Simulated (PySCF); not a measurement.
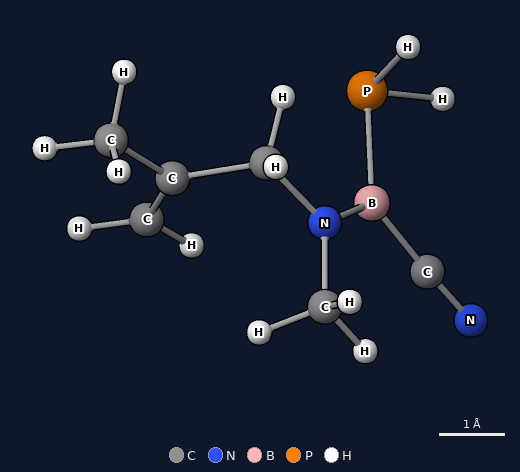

C6H12BN2P, before the relaxation. Style: ball-and-stick. Shown at a tilt.

The start comes from GFN2-xTB.

Method: PBE0-D3(BJ)/def2-SVP geometry optimisation, gas phase (PySCF).

```xyz
22

C     1.8309   -0.7431   -0.5457
C     1.5110    0.0481    0.4639
C     2.5197    0.5988    1.4243
C     0.0830    0.4470    0.7712
N    -0.8121    0.3407   -0.3606
C    -0.6406    1.4266   -1.3038
B    -1.6872   -0.7089   -0.5514
P    -1.8445   -2.1609    0.7107
C    -2.5336   -0.7847   -1.8165
N    -3.2052   -0.8884   -2.7435
H     2.8506   -1.0305   -0.7355
H     1.0905   -1.1413   -1.2190
H     2.5503    1.6868    1.3645
H     3.5109    0.2110    1.2088
H     2.2516    0.3295    2.4451
H    -0.2834   -0.2032    1.5750
H     0.0689    1.4791    1.1442
H     0.4023    1.4843   -1.6242
H    -0.9127    2.3776   -0.8365
H    -1.2717    1.2700   -2.1755
H    -2.4106   -1.4019    1.7276
H    -3.0785   -2.6172    0.2744
```

### Predict the outcome.

H21 moves most after the best rigid fit: 0.86 Å. By element the largest moves are H 0.86 Å, C 0.30 Å, P 0.25 Å, N 0.12 Å, B 0.04 Å. Near-neighbour distances that change, for instance: P8–H22 1.386 → 1.424 Å, P8–H21 1.389 → 1.426 Å, B7–C9 1.524 → 1.553 Å, C1–H11 1.076 → 1.093 Å. Among the angles between lasting bonds that change: B7–P8–H21 95.8° → 99.3°, N5–B7–P8 122.2° → 125.3°, H21–P8–H22 92.7° → 95.6°. Among other motions, groups turn about B7–P8 by about 25°. After 11 geometry steps the energy has fallen by 3.07 kcal/mol. The run took roughly 12 core-minutes on a shared host.

The structure at the end:

```xyz
22

C     1.8033   -0.6891   -0.5829
C     1.4622    0.0469    0.4783
C     2.4136    0.3711    1.5886
C     0.0717    0.6066    0.6741
N    -0.8346    0.4265   -0.4385
C    -0.7523    1.4791   -1.4341
B    -1.6513   -0.6976   -0.5686
P    -1.6347   -2.2298    0.6014
C    -2.5405   -0.8336   -1.8341
N    -3.2182   -0.9684   -2.7666
H     2.8139   -1.0916   -0.6857
H     1.0880   -0.9212   -1.3753
H     2.5474    1.4614    1.6913
H     3.3999   -0.0821    1.4221
H     2.0284    0.0084    2.5570
H    -0.3622    0.1554    1.5823
H     0.1526    1.6863    0.8963
H     0.2877    1.6007   -1.7779
H    -1.0883    2.4403   -1.0102
H    -1.3817    1.2401   -2.2997
H    -1.5708   -1.5598    1.8588
H    -3.0445   -2.4301    0.6210
```

After the run, drawn alike:

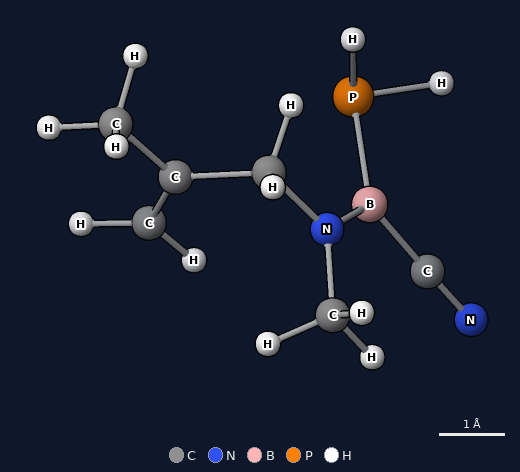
